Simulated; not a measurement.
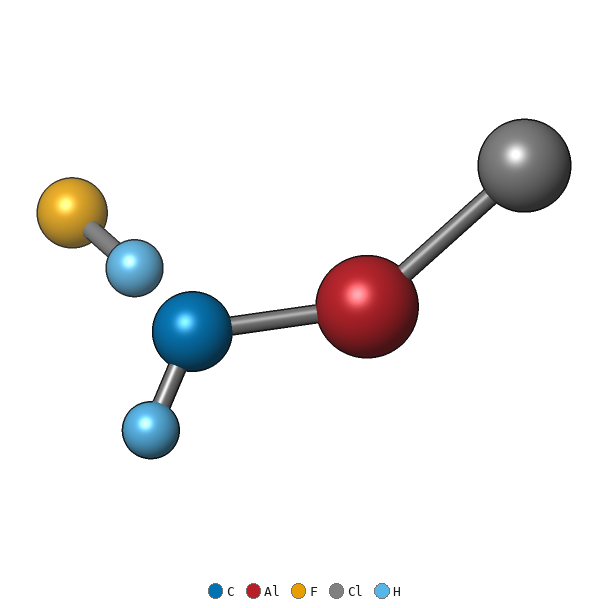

Ball-and-stick drawing of a structure. Every bond is drawn as one stick, whatever its order.

State: charge −1, singlet. The geometry was computed by an optimisation with PBE-D4/def2-SVPD. No frequency run is at hand to confirm it as a minimum.

What does the picture show?

The species is CH2AlClF(-). Judged by distances it falls into 2 fragments: CHAlCl, HF. The point group is C1. Coordination: 1 C bent; 1 Al bent.

Timing: a run of the calculation behind this (6 atoms in its input) needed 57 s (wall time) on 2 threads of Arm Neoverse V2. The host was shared with other jobs. The program was a development build.
